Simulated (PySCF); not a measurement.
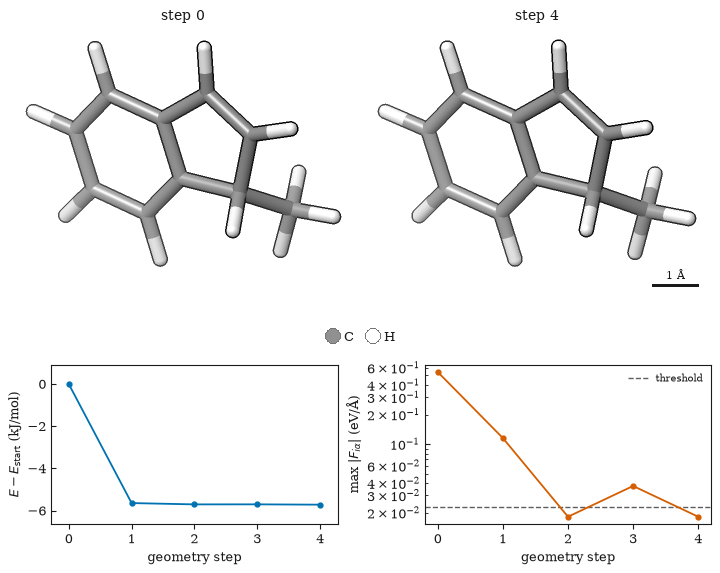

First and last geometry of a relaxation of C10H10, with the history of the run. Style: stick. Shown at a tilt.

The start comes from GFN2-xTB.

Theory: PBE0-D3(BJ)/def2-SVP geometry optimisation, gas phase in PySCF. 

### Did the run converge, and what did it change?

It converged. The largest move after the best rigid fit is that of an H atom, 0.065 Å. By element the largest moves are H 0.065 Å, C 0.031 Å. Some distances before and after: C–H 1.088 → 1.101 Å, C–C 1.451 → 1.463 Å, C–C 1.336 → 1.347 Å, C–C 1.377 → 1.388 Å. After 4 geometry steps the energy has fallen by 5.72 kJ/mol. The largest force component goes from 0.54 to 0.018 eV/Å. The forces were under the threshold at step 2, but the run went on from there. The run took roughly 4 core-minutes on a shared host.
